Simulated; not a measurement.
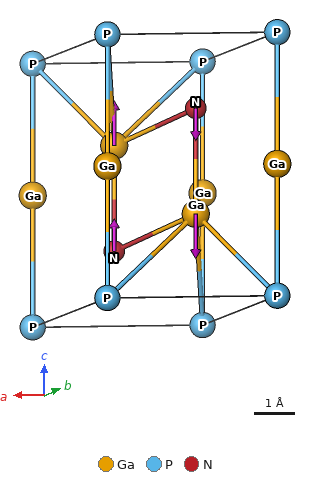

This is a relaxation of solid Ga3PN2 (a generated structure, set up in P-3m1) (coarse preliminary run). The starting structure is drawn; purple arrows show the displacements (the part carried along by the change of the cell is left out), at their true length.

A ball-and-stick model of the cell of the calculation, seen from a free direction.

All numbers below come from an electronic-structure code, DFT PBE, scalar-relativistic, plane waves, PAW. Settings: plane-wave cutoff 420 eV; k-point mesh 6 × 6 × 4; occupations gaussian; smearing width 0.1 eV; no spin polarisation; cell and atoms relaxed; force threshold 0.04 eV/Å; at most 70 steps.

Question: Atoms of which element are displaced furthest, and by how much?

Answer: Gallium: up to 1.17 Å, against 0.85 Å for nitrogen.

Question: What happened in the run?

Answer: The largest moves relative to the cell, 1.17 Å, are those of Ga atoms. By element the largest moves are Ga 1.17 Å, N 0.85 Å. P stays in place. Cell: a = b 4.290 → 3.166 Å (−26.2 %), c 6.762 → 8.404 Å (+24.3 %). Volume −32.3 %. Among the contacts that change: Ga–N 2.712 → 3.689 Å, Ga–P 3.429 → 2.548 Å, Ga–P 3.381 → 4.202 Å, Ga–N 3.005 → 2.221 Å. New near contacts form, among them: Ga–N (3.01 → 2.22 Å). The space group stays P-3m1 (No. 164). After 14 accepted moves (17 points after the start) the energy has fallen by 7.977 eV per cell of the calculation. The largest force component goes from 1.2 to 0.02 eV/Å. Pressure: −10.43 GPa at the start and 0.08 GPa at the end. The line search rejected the trial step at point 9 of the run, counted from 0. At 2 points the geometry stayed and the basis and grid were re-selected for the new cell (energy shift of 92.8 meV per cell of the calculation at most each time).

The PBE cell relaxation behind this (6 atoms in its input) took 96 s (wall time) on one thread of AMD EPYC 7R43 (Zen 3), with a peak memory of 0.46 GiB. Launch command: `dft run input.yaml --threads 1 --pin off --max-ram 2560MiB --backend cpu --events-out ev --progress --plain --runs-dir out`. The host was shared, so the time is rough. The program was a development build.
